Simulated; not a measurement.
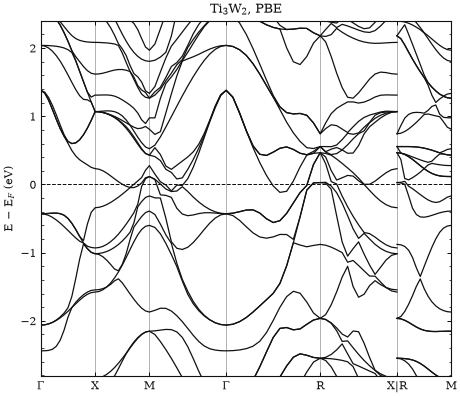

Band structure. Energies are counted from the Fermi level.

**What lattice type does the k path imply?**

A simple cubic lattice: the path Γ–X–M–Γ–R–X|R–M runs through the special points of its Brillouin zone.

The input:

```
crystal:
  lattice:
    - [4.6503865305, 0.0, 0.0]
    - [0.0, 4.6503865305, 0.0]
    - [0.0, 0.0, 4.6503865305]
  atoms:
    - { symbol: Ti, position: [0.0, 0.5, 0.5] }
    - { symbol: Ti, position: [0.5, 0.0, 0.5] }
    - { symbol: Ti, position: [0.5, 0.5, 0.0] }
    - { symbol: W, position: [0.0, 0.0, 0.0] }
    - { symbol: W, position: [0.5, 0.5, 0.5] }
basis:
  ecutwfc: 420
kpoints:
  mp_grid: { grid: [8, 8, 8] }
  band_path:
    path:
      - [[0.0, 0.0, 0.0], [0.0, 0.5, 0.0], [0.5, 0.5, 0.0], [0.0, 0.0, 0.0], [0.5, 0.5, 0.5], [0.0, 0.5, 0.0]]
      - [[0.5, 0.5, 0.5], [0.5, 0.5, 0.0]]
    npoints: 14
hamiltonian:
  xc: pbe
scf:
  occupations: { method: gaussian, width: 0.1 }
  n_extra_bands: 12
output:
  forces: true
  stress: true
  eigenvalues: true
  populations: true
  dos: { projected: true, de: 0.02, nscf_kmesh: { grid: [10, 10, 10] } }
  bader: true
  write_density: true
  write_potential: true
  elf: true
  volumetric_format: npy
```

Run as:
```bash
dft run input.yaml --threads 1 --pin off --max-ram 2560MiB --backend cpu --events-out ev --progress --plain --runs-dir out
```

**Metal, semiconductor or insulator?**

A metal: bands cross the Fermi level along this path.

The structure is an invented one, so it need not be a known or stable phase. Spin-orbit coupling is left out, which matters for W.

Timing: the PBE single point behind this (5 atoms in its input) took 80 s of wall time on one thread of Intel Xeon at 2.7 GHz, with a peak memory of 0.52 GiB. The host was shared, and the program was a development build.
